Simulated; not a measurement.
# C3HN: harmonic frequencies at the relaxed geometry, by script

At which frequencies does C3HN vibrate? Aim: harmonic frequencies at the relaxed geometry, for C3HN, run from a script. SMILES: C#C[N+]#[C-].

All numbers are computed with an electronic-structure code, driven from Python. Level of theory: B3LYP/6-31G*.

### Step 1. The structure

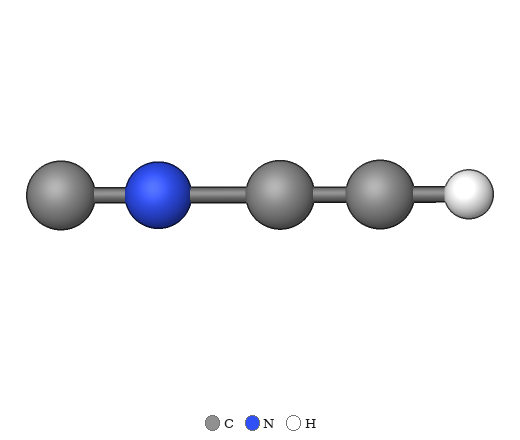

The starting structure, viewed from a chosen angle; carbon grey, nitrogen blue, hydrogen white.

No structure file is read: the coordinates are typed or built in the script.

### Step 2. The script

File c3hn_freq.py:

```python
import itertools

import dft as az
from ase import Atoms
from ase.data import atomic_numbers, covalent_radii
from ase.thermochemistry import IdealGasThermo
import numpy as np


def main() -> None:
    geometry = (
        az.Crystal.molecule()
        .atom("C", (-1.3083, 0.1872, 0.1199))
        .atom("C", (-0.1246, 0.0178, 0.0114))
        .atom("N", (1.3187, -0.1887, -0.1208))
        .atom("C", (2.4724, -0.3537, -0.2266))
        .atom("H", (-2.3583, 0.3374, 0.2161))
    )

    base = geometry.calculation().basis(gaussian="6-31G*").functional("b3lyp")
    symbols = [site.symbol for site in geometry.cartesian_sites]
    start = np.array([site.position_ang for site in geometry.cartesian_sites], dtype=float)
    rep = base.relax(force_tolerance=0.003).run(threads=1, pin="off").report
    end = np.array(rep["positions_ang"])

    radius = [covalent_radii[atomic_numbers[s]] for s in symbols]
    span = lambda where, i, j: np.linalg.norm(where[i] - where[j])
    bonded = [(i, j) for i, j in itertools.combinations(range(len(symbols)), 2) if min(span(start, i, j), span(end, i, j)) < 1.2 * (radius[i] + radius[j])]
    print("pair        before    after (A)")
    for i, j in bonded:
        print(f"{symbols[i]}{i}-{symbols[j]}{j}".ljust(10), f"{span(start, i, j):8.4f} {span(end, i, j):8.4f}")
    for first, second in list(itertools.combinations(bonded, 2)):
        shared = set(first) & set(second)
        if shared and symbols[(j := shared.pop())] != "H":
            i, k = sorted((set(first) | set(second)) - {j})
            u, v = end[i] - end[j], end[k] - end[j]
            angle = np.degrees(np.arccos(np.clip(u @ v / np.linalg.norm(u) / np.linalg.norm(v), -1, 1)))
            print(f"final angle {symbols[i]}{i}-{symbols[j]}{j}-{symbols[k]}{k}: {angle:.2f} deg")

    minimum = az.Crystal.molecule()
    for symbol, place in zip(symbols, end):
        minimum = minimum.atom(symbol, place.tolist())
    vibrating = minimum.calculation()
    vibrating = vibrating.basis(gaussian="6-31G*")
    vibrating = vibrating.functional("b3lyp")
    vibrating = vibrating.phonons(temperatures=(200, 600, 100))
    vib = vibrating.run(threads=1, pin="off").report["vibrations"]
    sums = vib["harmonic_sums"]
    modes = [m["omega_inv_cm"] for m in sums["modes_at_gamma"] if m["rigid_motion"] == "no"]
    print("frequencies (1/cm):", " ".join(f"{w:.0f}" for w in modes))
    print("imaginary modes:", sum(w < 0 for w in modes), " zero-point energy:", round(sums["zero_point_energy_ev"], 4), "eV")
    gas = IdealGasThermo(vib_energies=[w / 8065.544 for w in modes if w > 0], geometry="linear" if len(modes) == 3 * len(symbols) - 5 else "nonlinear",
                         atoms=Atoms(symbols, positions=end), symmetrynumber=1, spin=0.0)
    print(f"H(298 K) - E = {gas.get_enthalpy(298.15, verbose=False):.4f} eV")
    print(f"S(298 K, 1 bar) = {96485.33 * gas.get_entropy(298.15, 1e5, verbose=False):.1f} J/(mol K) with symmetry number 1")


if __name__ == "__main__":
    main()
```

### Step 3. Running it

Run with:

```console
python c3hn_freq.py
```

What it wrote:

```text
pair        before    after (A)
C0-C1        1.2007   1.2085
C0-H4        1.0650   1.0659
C1-N2        1.4640   1.3112
N2-C3        1.1702   1.1886
final angle C1-C0-H4: 180.00 deg
final angle C0-C1-N2: 180.00 deg
final angle C1-N2-C3: 180.00 deg
frequencies (1/cm): 233 233 493 493 621 621 974 2118 2313 3504
imaginary modes: 0  zero-point energy: 0.7194 eV
H(298 K) - E = 0.8588 eV
S(298 K, 1 bar) = 250.6 J/(mol K) with symmetry number 1
```

Wall time 26 s (1 thread of Intel Xeon 6975P-C (Granite Rapids), shared host); peak memory 0.24 GiB.

### Step 4. The engine's runs

The 2 runs, in the order started:

| run | kind of run | energy from run 2 (eV) | SCF cycles in all | CPU time (s) |
| --- | --- | --- | --- | --- |
| 1 | relaxation | 0.0000 | 55 | 5.6 |
| 2 | phonons | 0.0000 | 194 | 19 |

### Step 5. The relaxation of run 1, step by step

The steps of the relaxation:

```csv
step,E - E(step 1) (eV),largest force component (eV/Å)
1,0.0000,6.8343
2,-0.4269,2.6104
3,-0.4744,1.2577
4,-0.4899,0.2959
5,-0.4904,0.0069
6,-0.4904,0.0023
```

Step 1 is the start.

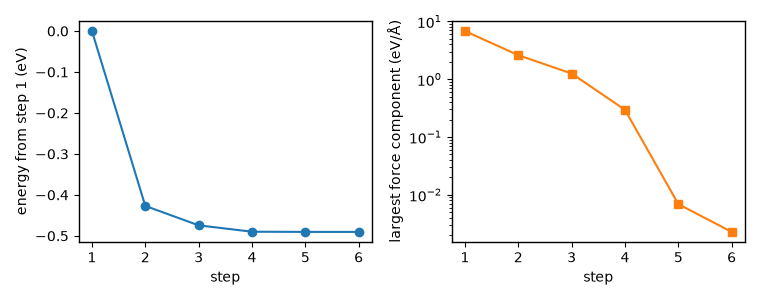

Energy and largest force along the relaxation.

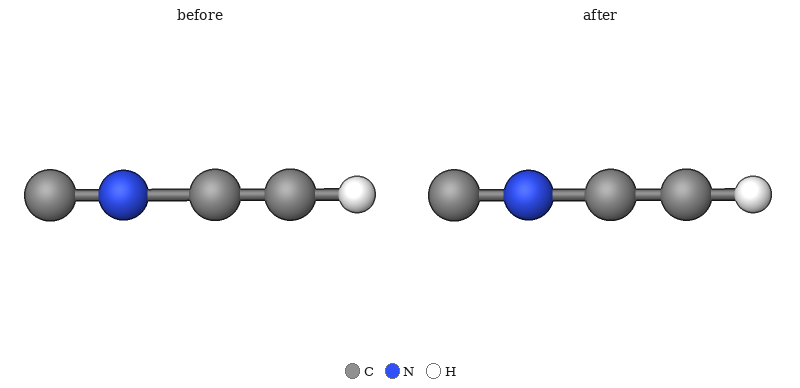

Before and after, at one scale.

Before: Bond lengths: C1–C2 1.201 Å, C2–N3 1.464 Å, N3–C4 1.170 Å, C1–H5 1.065 Å. Angles: C1–C2–N3 180.0°, C2–C1–H5 180.0°, C2–N3–C4 180.0°.

After: Bond lengths: C1–C2 1.208 Å, C2–N3 1.311 Å, N3–C4 1.189 Å, C1–H5 1.066 Å. Angles: C1–C2–N3 180.0°, C2–C1–H5 180.0°, C2–N3–C4 180.0°.

### Step 6. Harmonic frequencies

Frequencies (cm⁻¹; negative: imaginary): 233, 233, 493, 493, 621, 621, 974, 2118, 2313, 3504.

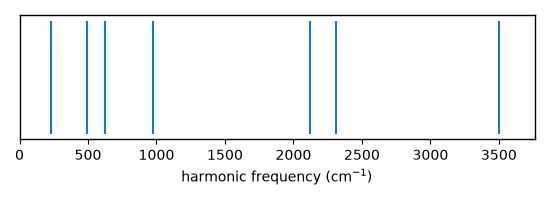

The harmonic frequencies as lines of equal height (no intensities).

### Step 7. Summary of results

```
                             quantity        value
                        runs compared            2
     moves of the relaxation of run 1            5
               energy gained in run 1     0.490 eV
last largest force component of run 1  0.0023 eV/Å
                    highest frequency    3504 cm⁻¹
                      imaginary modes            0
                    zero-point energy     0.719 eV
```

In words: Run 1: The relaxation took 5 moves; the largest shift is 0.092 Å, of atom 3 (N). All frequencies are real, so the geometry is a minimum. The values are harmonic; measured fundamentals also hold anharmonic shifts, mostly downward for stretches. Caveats:
- The frequencies are harmonic and unscaled, in a modest basis.
- b3lyp holds the VWN-RPA fit, as in Gaussian; the form of ORCA and Turbomole is b3lyp5.
- The entropy takes a symmetry number of 1; a symmetric molecule's is lower by R ln(sigma).
